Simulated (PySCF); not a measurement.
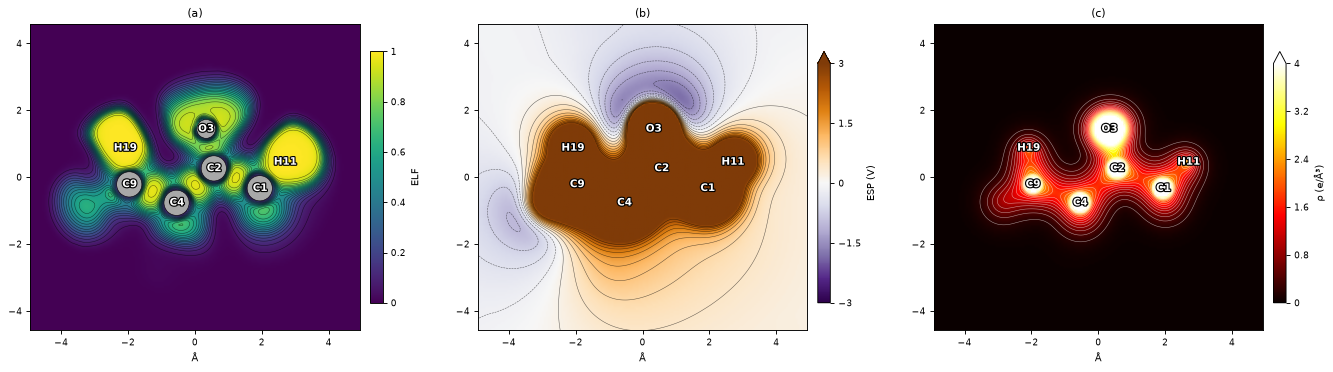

The picture shows: C₅H₉FO₃Si. (a) electron localisation function; (b) molecular electrostatic potential; (c) total electron density on the plane of atoms O3, C2 and C4. Grey discs cover the atomic cores in the ELF map.

Geometry: GFN2-xTB.

Method: PBE0/pcSseg-1, SCF density, gas phase, non-relativistic (PySCF).

```tsv
atom	x (Å)	y (Å)	z (Å)
C	-1.7847	-1.5331	-0.2680
C	-1.1241	-0.6036	0.7046
O	-0.7646	-0.9204	1.8076
C	-0.8921	0.7915	0.1585
C	0.2997	0.9104	-0.8380
O	0.9342	-0.2360	-1.1679
Si	2.3050	-0.7694	-0.4168
O	1.0167	1.7172	0.0945
C	-0.0311	1.7099	1.0242
F	-0.5608	2.9579	1.1784
H	-1.9578	-2.5002	0.1959
H	-2.7247	-1.1144	-0.6198
H	-1.1227	-1.6503	-1.1255
H	-1.8165	1.2457	-0.1943
H	0.0665	1.4722	-1.7541
H	2.0783	-0.9886	1.0088
H	3.3971	0.1711	-0.6372
H	2.4150	-2.0058	-1.1787
H	0.2567	1.3555	2.0204
```

**What does the map show?**

- The section cuts through C, O and H sites.
- C–O (1.20 Å): ρ is about 3.3 e/Å³ halfway; the ELF peaks at about 0.85 between the atoms: a multiple bond.
- C–C (1.50 Å): ρ is about 1.8 e/Å³ halfway; the ELF peaks at about 0.95 between the atoms; a covalent bond.
- C–H (1.09 Å): the density is about 2 e/Å³ at the midpoint; the ELF climbs to about 1 towards the hydrogen, as it does in any bond to H (an ordinary covalent bond to hydrogen).
- The ELF also peaks beside O3, away from the bonds: lone-pair regions.
- Outside the dense part of the molecule the potential is most negative (−1.8 V) near O3.

The PBE0/pcSseg-1 NMR shielding run behind this (19 atoms in its input) took 69 s (wall time) on one thread of Arm Neoverse V1, with a peak memory of 1.1 GiB. The host was shared with other jobs.
